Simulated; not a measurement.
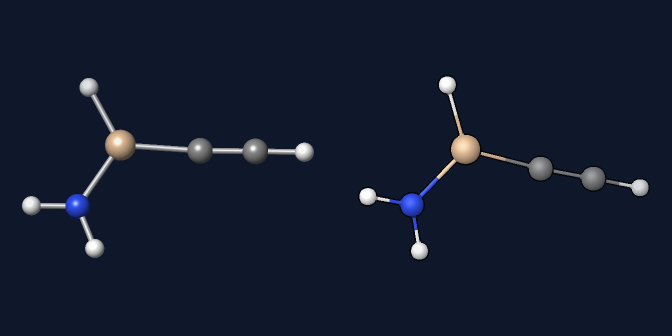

Both panels show the same species. Colours: carbon grey, silicon light orange, nitrogen blue, hydrogen white.

The species has charge +1 and is a spin singlet. The geometry was computed by an optimisation with PBE0-D4/def2-TZVP. No frequency run is at hand to confirm it as a minimum.

What does the picture show?

The species is C2H4NSi(+). This geometry has Cs symmetry. All atoms lie on one plane. Coordination: 2 C linear; 1 Si trigonal planar; 1 N trigonal planar.

The PBE0-D4/def2-TZVP run behind this (8 atoms in its input) took 37 s of wall time on 2 threads of Intel Xeon Platinum 8259CL. The host was shared, and the program was a development build.
